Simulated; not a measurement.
Consider Ag wire along [110], 8 atoms a period.

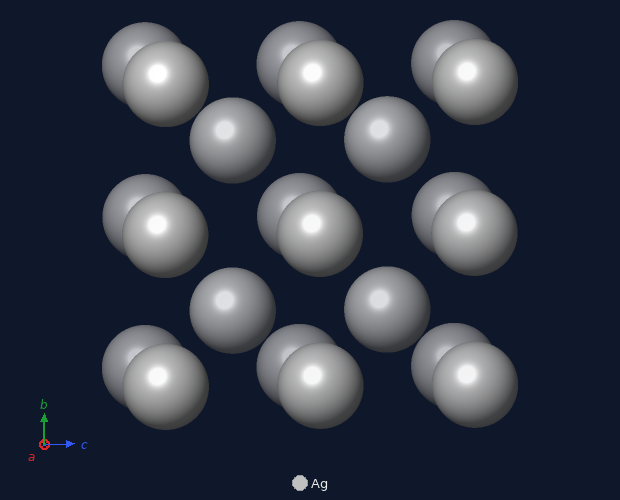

The structure (silver light grey). 1×1×2 cells are drawn. Some periodic images of atoms are drawn too.

The cell holds 8 atoms: 8 Ag. Cell: a = 10.950 Å, b = 12.669 Å, c = 2.820 Å, α = 90.0°, β = 90.0°, γ = 90.0°. Vacuum lies along a and b. The structure's axis is c.

```xyz
8
Lattice="10.9500 0.0000 0.0000 0.0000 12.6690 0.0000 0.0000 0.0000 2.8199" Properties=species:S:1:pos:R:3
Ag    3.3243    9.0938    0.0000
Ag    3.4364    6.3345    0.0000
Ag    7.6257    9.0938    0.0000
Ag    7.5136    6.3345    0.0000
Ag    5.4750    4.7841    1.4100
Ag    5.4750    7.8849    1.4100
Ag    3.3243    3.5752    0.0000
Ag    7.6257    3.5752    0.0000
```

Method: DFT PBE, plane waves, PAW; bands of a perfect wire; PAW set soft_1. Settings: cutoff 420 eV, 1×1×29 k-mesh, smearing width 0.05 eV, PAW set soft 1.

What does the calculation give for the electronic bands?

An even count of 152 valence electrons could fill 76 bands, but bands overlap in energy here, so the system is a metal. Of the bands kept, 6 cross the Fermi level on this path.

Electronic bands along the path, in eV, zero at the Fermi level:

| point | band 73 | band 74 | band 75 | band 76 | band 77 | band 78 | band 79 | band 80 |
| --- | --- | --- | --- | --- | --- | --- | --- | --- |
| Γ | -2.94 | -2.87 | -2.82 | -2.28 | -1.23 | -0.40 | 0.16 | 0.45 |
| Z | 0.44 | 0.56 | 1.03 | 1.57 | 1.88 | 2.71 | 3.05 | 3.10 |

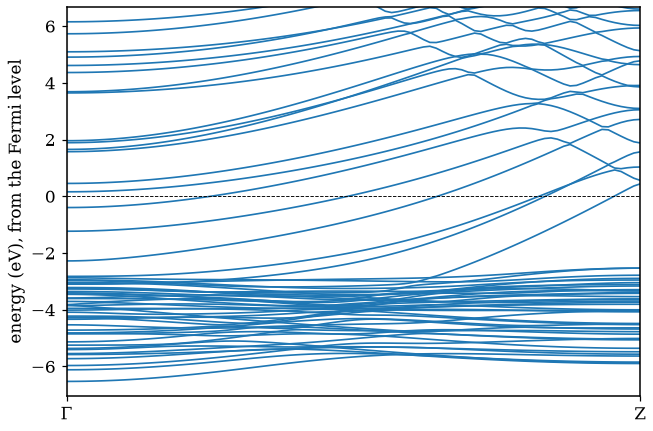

Electronic bands along the path.

Cost of the run (SCF, bands and DOS, PBE, Ag, 8 atoms, k-mesh 1×1×29, cutoff 420 eV): 32 s of wall time on 4 threads of Arm Neoverse V2, shared host.

[Logs are printed without paths, hosts, clocks, repeated set-up lines and the standing remarks that a program may print on its own settings, such as how far it seeks lower states.]

[Hosts, paths, dates, database ids (printed as entryN), source tags and the programs' standing remarks are cut or masked in the printed files.]
